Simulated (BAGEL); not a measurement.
# B3LYP/cc-pVDZ (density fitting with qzvpp-jkfit) run of CH5BO2 (SMILES COBO)

Aim: the energy change on altering one bond length of CH5BO2 at B3LYP/cc-pVDZ (density fitting with qzvpp-jkfit), from 2 runs. 

The calculation is run with BAGEL 1.2.2.

2 further runs of the same task are left out: 2 set aside as unsound or not needed.

## Step 1: The system as given

CH5BO2: 9 atoms, total charge 0, spin state singlet. SMILES: `COBO`. Geometry: relaxed at PBE0-D4/def2-TZVP. This is one conformer, not always the lowest.

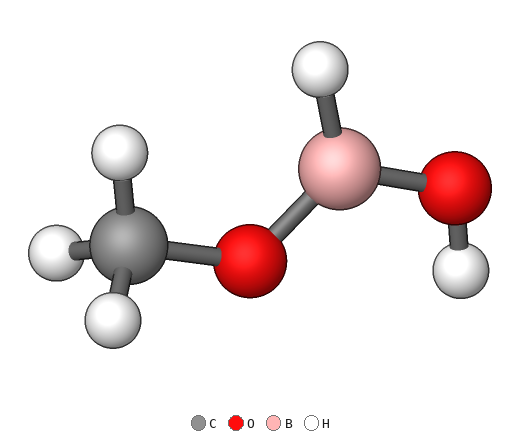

The structure, seen from a chosen angle (carbon grey, oxygen red, boron pink, hydrogen white).

## Step 2: The energy at B3LYP/cc-pVDZ (density fitting with qzvpp-jkfit)

dft.json

```json
{ "bagel": [

{
  "title": "molecule",
  "basis": "cc-pvdz.json",
  "df_basis": "qzvpp-jkfit",
  "angstrom": true,
  "geometry": [
    { "atom": "C", "xyz": [    0.281800,    0.801900,   -1.057400 ] },
    { "atom": "O", "xyz": [   -0.113500,    0.454800,    0.251000 ] },
    { "atom": "B", "xyz": [   -0.134900,   -0.834100,    0.671600 ] },
    { "atom": "O", "xyz": [   -0.524600,   -1.118500,    1.938500 ] },
    { "atom": "H", "xyz": [    0.568100,   -0.079800,   -1.637600 ] },
    { "atom": "H", "xyz": [    1.131400,    1.486400,   -1.006200 ] },
    { "atom": "H", "xyz": [   -0.544800,    1.307500,   -1.561700 ] },
    { "atom": "H", "xyz": [    0.183900,   -1.738400,   -0.047600 ] },
    { "atom": "H", "xyz": [   -0.758900,   -0.326300,    2.432200 ] }
  ]
},
{ "title": "ks", "xc_func": "b3lyp" },
{ "title": "print", "file": "orbitals.molden", "orbitals": true }

]}
```

The basis set cc-pVDZ is read from a file made from the Basis Set Exchange's data (not shown).

Launch:

```sh
$ BAGEL_NUM_THREADS=1 BAGEL dft.json > dft.out
```

What it wrote:

```text
* using 1 threads per process

  ===============================================================
  ===============================================================

  *** Geometry ***

  { "atom" : "C", "xyz" : [      0.532525,      1.515371,     -1.998196 ] },
  { "atom" : "O", "xyz" : [     -0.214484,      0.859447,      0.474321 ] },
  { "atom" : "B", "xyz" : [     -0.254924,     -1.576221,      1.269140 ] },
  { "atom" : "O", "xyz" : [     -0.991350,     -2.113659,      3.663234 ] },
  { "atom" : "H", "xyz" : [      1.073553,     -0.150800,     -3.094616 ] },
  { "atom" : "H", "xyz" : [      2.138036,      2.808889,     -1.901442 ] },
  { "atom" : "H", "xyz" : [     -1.029523,      2.470817,     -2.951185 ] },
  { "atom" : "H", "xyz" : [      0.347521,     -3.285100,     -0.089951 ] },
  { "atom" : "H", "xyz" : [     -1.434113,     -0.616618,      4.596192 ] },

  Number of auxiliary basis functions:      394

  Since a DF basis is specified, we compute 2- and 3-index integrals:
    o Being stored without compression. Storage requirement is 0.021 GB

  Number of basis functions:       81
  Number of electrons      :       32

    * METHOD: MOLECULE                             0.16

  *** Kohn-Sham DFT ***

    * Removing 16288 points whose weight is below 1.00e-10
    * Grid points: 117866

  === Nuclear Repulsion ===
   115.4389504612

       - DIIS with orbital gradients will be used.

  === KS iteration (b3lyp / cc-pvdz.json) ===
      0       -189.04470476          0.11969446           0.32
      1       -155.94232036          0.18192408           0.31
      2       -179.53966929          0.15338476           0.31
      3       -207.77791226          0.12564681           0.31
      4       -210.44811632          0.08600559           0.31
      5       -216.26117726          0.02012205           0.32
      6       -216.42518131          0.01328209           0.32
      7       -216.50911213          0.00319509           0.31
      8       -216.51343383          0.00121270           0.31
      9       -216.51410540          0.00045976           0.32
     10       -216.51420476          0.00018769           0.31
     11       -216.51422133          0.00005484           0.32
     12       -216.51422260          0.00001454           0.32
     13       -216.51422269          0.00000517           0.31
     14       -216.51422271          0.00000059           0.31
     15       -216.51422271          0.00000030           0.31
     16       -216.51422271          0.00000015           0.31
     17       -216.51422271          0.00000003           0.31
     18       -216.51422271          0.00000001           0.31
    * SCF iteration converged.

    * Permanent dipole moment:
           (   -0.043845,    -0.612026,     0.307987) a.u.

    * METHOD: KS                                   6.61

    * METHOD: PRINT                                0.02

  ===============================================================
```

Wall time 6.9 s (1 thread of Arm Neoverse V1, shared host); peak memory 0.43 GiB.

## Step 3: The distorted shape

dft.json

```json
{ "bagel": [

{
  "title": "molecule",
  "basis": "cc-pvdz.json",
  "df_basis": "qzvpp-jkfit",
  "angstrom": true,
  "geometry": [
    { "atom": "C", "xyz": [       0.405793,       0.726058,      -0.981753 ] },
    { "atom": "O", "xyz": [       0.010493,       0.378958,       0.326647 ] },
    { "atom": "B", "xyz": [      -0.010907,      -0.909942,       0.747247 ] },
    { "atom": "O", "xyz": [      -0.400607,      -1.194342,       2.014147 ] },
    { "atom": "H", "xyz": [       0.692093,      -0.155642,      -1.561953 ] },
    { "atom": "H", "xyz": [       1.255393,       1.410558,      -0.930553 ] },
    { "atom": "H", "xyz": [      -0.544800,       1.307500,      -1.561700 ] },
    { "atom": "H", "xyz": [       0.307893,      -1.814242,       0.028047 ] },
    { "atom": "H", "xyz": [      -0.634907,      -0.402142,       2.507847 ] }
  ]
},

{ "title": "ks", "xc_func": "b3lyp" },

{ "title": "print", "file": "orbitals.molden", "orbitals": true }

]}
```

The basis set cc-pVDZ is read from a file made from the Basis Set Exchange's data (not shown).

Launch:

```sh
$ BAGEL_NUM_THREADS=1 BAGEL dft.json > dft.out
```

What it wrote:

```text
* using 1 threads per process

  ===============================================================
  ===============================================================

  *** Geometry ***

  { "atom" : "C", "xyz" : [      0.766838,      1.372051,     -1.855244 ] },
  { "atom" : "O", "xyz" : [      0.019829,      0.716127,      0.617273 ] },
  { "atom" : "B", "xyz" : [     -0.020611,     -1.719541,      1.412092 ] },
  { "atom" : "O", "xyz" : [     -0.757038,     -2.256979,      3.806186 ] },
  { "atom" : "H", "xyz" : [      1.307866,     -0.294121,     -2.951663 ] },
  { "atom" : "H", "xyz" : [      2.372349,      2.665568,     -1.758490 ] },
  { "atom" : "H", "xyz" : [     -1.029523,      2.470817,     -2.951185 ] },
  { "atom" : "H", "xyz" : [      0.581833,     -3.428421,      0.053001 ] },
  { "atom" : "H", "xyz" : [     -1.199800,     -0.759938,      4.739144 ] },

  Number of auxiliary basis functions:      394

  Since a DF basis is specified, we compute 2- and 3-index integrals:
    o Being stored without compression. Storage requirement is 0.021 GB

  Number of basis functions:       81
  Number of electrons      :       32

    * METHOD: MOLECULE                             0.16

  *** Kohn-Sham DFT ***

    * Removing 16055 points whose weight is below 1.00e-10
    * Grid points: 118099

  === Nuclear Repulsion ===
   114.8319056044

       - DIIS with orbital gradients will be used.

  === KS iteration (b3lyp / cc-pvdz.json) ===
      0       -189.02152130          0.12042171           0.33
      1       -156.04496647          0.17906655           0.31
      2       -179.84140885          0.15261921           0.32
      3       -208.87619507          0.12190735           0.32
      4       -210.78251775          0.08115640           0.32
      5       -216.23402480          0.02061364           0.32
      6       -216.42384769          0.01242672           0.32
      7       -216.50059917          0.00247612           0.32
      8       -216.50319416          0.00106083           0.31
      9       -216.50364909          0.00052949           0.32
     10       -216.50378647          0.00014772           0.32
     11       -216.50379684          0.00002653           0.32
     12       -216.50379696          0.00001897           0.32
     13       -216.50379715          0.00000201           0.32
     14       -216.50379715          0.00000037           0.32
     15       -216.50379715          0.00000010           0.32
     16       -216.50379715          0.00000005           0.32
     17       -216.50379715          0.00000002           0.32
     18       -216.50379715          0.00000000           0.32
    * SCF iteration converged.

    * Permanent dipole moment:
           (   -0.080287,    -0.570286,     0.258968) a.u.

    * METHOD: KS                                   6.77

    * METHOD: PRINT                                0.02

  ===============================================================
```

Run time: 7.2 s. Hardware: 1 thread of Arm Neoverse V1, shared host; peak memory 0.43 GiB.

## Step 4: Results

At B3LYP/cc-pVDZ (density fitting with qzvpp-jkfit):

| quantity | value |
| --- | --- |
| first shape: total energy | -216.51422 Eh |
| first shape: dipole moment | 1.75 D |
| first shape: HOMO energy | -8.08 eV |
| first shape: LUMO energy | 1.18 eV |
| first shape: HOMO–LUMO gap | 9.26 eV |
| distorted shape: total energy | -216.50380 Eh |
| distorted shape: dipole moment | 1.60 D |
| distorted shape: HOMO energy | -8.04 eV |
| distorted shape: LUMO energy | 1.11 eV |
| distorted shape: HOMO–LUMO gap | 9.15 eV |
| energy change with the C1–H7 bond stretched from 1.092 to 1.256 Å | 0.284 eV |

With the C1–H7 bond stretched from 1.092 to 1.256 Å the energy rises by 0.28 eV (6.5 kcal/mol). The first shape isn't relaxed at this level, so the change isn't measured from a minimum.
